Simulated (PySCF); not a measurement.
## Run report: AlHClO, single-point calculation

System: AlHClO, multiplicity 2, SMILES [O][AlH][Cl].
Method: CCSD(T)/6-31G, UHF (PySCF 2.14.0).

The geometry was optimised with HF/DZP-DKH saddle.

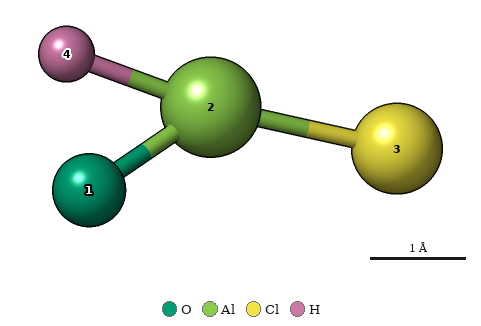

*The structure (ball-and-stick view, seen at a tilt; atoms are numbered from 1 in the order of the input). Sticks mark near contacts.*

## Summary

| quantity | value |
| --- | --- |
| outcome | converged |
| total energy | −776.959230 hartree |
| SCF energy | −776.740245 hartree |
| correlation energy | −0.218985 hartree |
| (T) correction | −0.006581 hartree |
| basis functions | 37 |
| T1 diagnostic | 0.043 |
| ⟨S²⟩ | 0.886 |
| hardware | 1 thread of Arm Neoverse V1, 24 GiB of memory available, shared host |
| wall time | 2.4 s |
| peak memory | 0.14 GiB |

Also noted for this run: the logged alpha LUMO, the gap or both are in doubt; spin contamination. ⟨S²⟩ is 0.89 against 0.75 for a pure state: the solution is spin-contaminated.

## Input file (run.py)
```python
from pyscf import gto, cc

molecule = gto.M(
    atom=[
    ('O', (0.525544, -0.950402, 1.461335)),
    ('Al', (0.064302, -0.053098, 0.080464)),
    ('Cl', (-1.538799, -0.097757, -1.262178)),
    ('H', (1.419279, 0.157920, 1.025953)),
],
    spin=1,
    basis='6-31g',
    max_memory=1860,
    verbose=4,
    cart=True,
)

calc0 = molecule.UHF()
calc0 = calc0.newton()
calc0.kernel()

mycc = cc.CCSD(calc0, frozen=11)
mycc.kernel()
e_t = mycc.ccsd_t()
etot = mycc.e_tot + e_t
print('E = %.10f Eh' % etot)
```

Launched with:
```bash
OMP_NUM_THREADS=1 python run.py
```

## Log
```
PySCF version 2.14.0

[INPUT] num. atoms = 4
[INPUT] num. electrons = 39
[INPUT] charge = 0
[INPUT] spin (= nelec alpha-beta = 2S) = 1
[INPUT] symmetry False subgroup None
[INPUT] Mole.unit = angstrom
[INPUT] Cartesian GTO integrals (6d 10f)
[INPUT] Symbol           X                Y                Z      unit          X                Y                Z       unit  Magmom
[INPUT]  1 O      0.525544000000  -0.950402000000   1.461335000000 AA    0.993134226408  -1.795999488239   2.761522926241 Bohr   0.0
[INPUT]  2 Al     0.064302000000  -0.053098000000   0.080464000000 AA    0.121513169262  -0.100340677762   0.152054922887 Bohr   0.0
[INPUT]  3 Cl    -1.538799000000  -0.097757000000  -1.262178000000 AA   -2.907908670755  -0.184733956759  -2.385170740451 Bohr   0.0
[INPUT]  4 H      1.419279000000   0.157920000000   1.025953000000 AA    2.682048604347   0.298425549591   1.938770186676 Bohr   0.0

nuclear repulsion = 117.900897720811
number of shells = 21
number of NR pGTOs = 118
number of NR cGTOs = 37
basis = 6-31g
ecp = {}

******** <class 'pyscf.soscf.newton_ah.SecondOrderUHF'> ********
method = SecondOrderUHF
initial guess = minao
damping factor = 0
level_shift factor = 0
DIIS = <class 'pyscf.scf.diis.CDIIS'>
diis_start_cycle = 1
diis_space = 8
diis_damp = 0
SCF conv_tol = 1e-09
SCF conv_tol_grad = None
SCF max_cycles = 50
direct_scf = True
direct_scf_tol = 1e-13
number electrons alpha = 20  beta = 19
******** <class 'pyscf.scf.uhf.UHF'> Newton solver flags ********
SCF tol = 1e-09
conv_tol_grad = None
max. SCF cycles = 50
direct_scf = True
direct_scf_tol = 1e-13
max_cycle_inner = 12
max_stepsize = 0.05
ah_start_tol = 1e+09
ah_level_shift = 0
ah_conv_tol = 1e-12
ah_lindep = 1e-14
ah_start_cycle = 1
ah_max_cycle = 40
ah_grad_trust_region = 2.5
kf_interval = 4
kf_trust_region = 5
canonicalization = True
Set conv_tol_grad to 3.16228e-05
  alpha nocc = 20  HOMO = -0.209848651212442  LUMO = 0.00393057965859422
  beta  nocc = 19  HOMO = -0.46475526502877  LUMO = -0.209848651212442

WARN: HOMO -0.209848651212442 >= LUMO -0.209848651212442

Initial guess E= -776.563729293528  |g|= 0.495305
macro= 0  E= -776.724719637875  delta_E= -0.16099  |g|= 0.141242  3 KF 18 JK
macro= 1  E= -776.734289827907  delta_E= -0.00957019  |g|= 0.103977  2 KF 7 JK
macro= 2  E= -776.740244567729  delta_E= -0.00595474  |g|= 0.00151161  4 KF 14 JK
macro= 3  E= -776.740244912461  delta_E= -3.44732e-07  |g|= 3.16809e-05  2 KF 8 JK
macro= 4  E= -776.740244912461  delta_E= -3.41061e-13  |g|= 6.09393e-06  1 KF 2 JK
Canonicalize SCF orbitals
macro X = 5  E=-776.740244912461  |g|= 6.09393e-06  total 13 KF 55 JK
converged SCF energy = -776.740244912461  <S^2> = 0.8863903  2S+1 = 2.1320322

******** <class 'pyscf.cc.uccsd.UCCSD'> ********
CC2 = 0
CCSD nocc = (np.int64(9), np.int64(8)), nmo = (26, 26)
frozen orbitals 11
max_cycle = 50
direct = 0
conv_tol = 1e-07
conv_tol_normt = 1e-06
diis_space = 6
diis_start_cycle = 0
diis_start_energy_diff = 1e+09
Init t2, MP2 energy = -0.184354443937903
Init E_corr(UCCSD) = -0.184354443961882
cycle = 1  E_corr(UCCSD) = -0.189121328879976  dE = -0.00476688492  norm(t1,t2) = 0.116813
cycle = 2  E_corr(UCCSD) = -0.200865900753432  dE = -0.0117445719  norm(t1,t2) = 0.0517084
cycle = 3  E_corr(UCCSD) = -0.203039111053484  dE = -0.0021732103  norm(t1,t2) = 0.0398838
cycle = 4  E_corr(UCCSD) = -0.211581377665279  dE = -0.00854226661  norm(t1,t2) = 0.0271
cycle = 5  E_corr(UCCSD) = -0.211751950721933  dE = -0.000170573057  norm(t1,t2) = 0.00969051
cycle = 6  E_corr(UCCSD) = -0.2120276466613  dE = -0.000275695939  norm(t1,t2) = 0.00516637
cycle = 7  E_corr(UCCSD) = -0.212428969450574  dE = -0.000401322789  norm(t1,t2) = 0.00341665
cycle = 8  E_corr(UCCSD) = -0.212400899786212  dE = 2.80696644e-05  norm(t1,t2) = 0.00155753
cycle = 9  E_corr(UCCSD) = -0.212410285118301  dE = -9.38533209e-06  norm(t1,t2) = 0.00069893
cycle = 10  E_corr(UCCSD) = -0.212400267822986  dE = 1.00172953e-05  norm(t1,t2) = 0.000289633
cycle = 11  E_corr(UCCSD) = -0.212404627788851  dE = -4.35996587e-06  norm(t1,t2) = 0.00013386
cycle = 12  E_corr(UCCSD) = -0.212408478952675  dE = -3.85116382e-06  norm(t1,t2) = 6.97628e-05
cycle = 13  E_corr(UCCSD) = -0.21240756087914  dE = 9.18073536e-07  norm(t1,t2) = 3.63901e-05
cycle = 14  E_corr(UCCSD) = -0.212406613233742  dE = 9.47645398e-07  norm(t1,t2) = 1.8515e-05
cycle = 15  E_corr(UCCSD) = -0.212405521228636  dE = 1.09200511e-06  norm(t1,t2) = 1.01443e-05
cycle = 16  E_corr(UCCSD) = -0.212405053393536  dE = 4.678351e-07  norm(t1,t2) = 6.31727e-06
cycle = 17  E_corr(UCCSD) = -0.212404870274516  dE = 1.8311902e-07  norm(t1,t2) = 3.75452e-06
cycle = 18  E_corr(UCCSD) = -0.212404753629998  dE = 1.16644518e-07  norm(t1,t2) = 2.21532e-06
cycle = 19  E_corr(UCCSD) = -0.212404689142114  dE = 6.44878844e-08  norm(t1,t2) = 1.16951e-06
cycle = 20  E_corr(UCCSD) = -0.212404656792965  dE = 3.23491486e-08  norm(t1,t2) = 5.53004e-07
UCCSD converged
E(UCCSD) = -776.9526495692539  E_corr = -0.2124046567929654
UCCSD(T) correction = -0.0065808203237747
E = -776.9592303896 Eh
```
